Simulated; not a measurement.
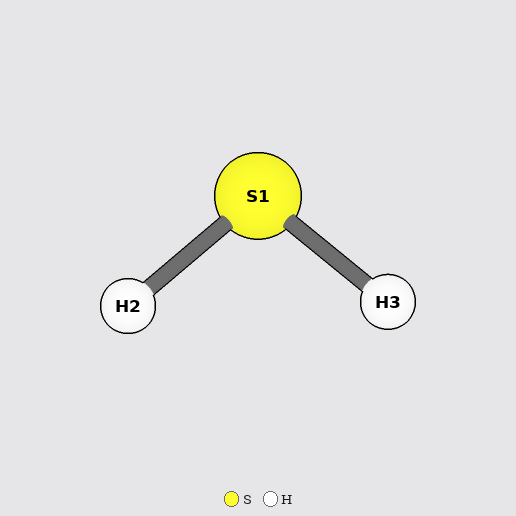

Harmonic vibrations computed with RKS PBE0-D4/def2-TZVP at a stationary point of the same level.

Is this a minimum or a saddle point?

A minimum: no imaginary frequency, and the lowest mode lies at 1209 cm⁻¹.

List the wavenumbers.

3 modes: 1209, 2724, 2740 cm⁻¹.

Run time: the PBE0-D4/def2-TZVP vibrational analysis behind this (3 atoms in its input) needed 0.7 s of wall time on 4 threads of Arm Neoverse V2. The host was shared, so the time is rough. The program was a development build.
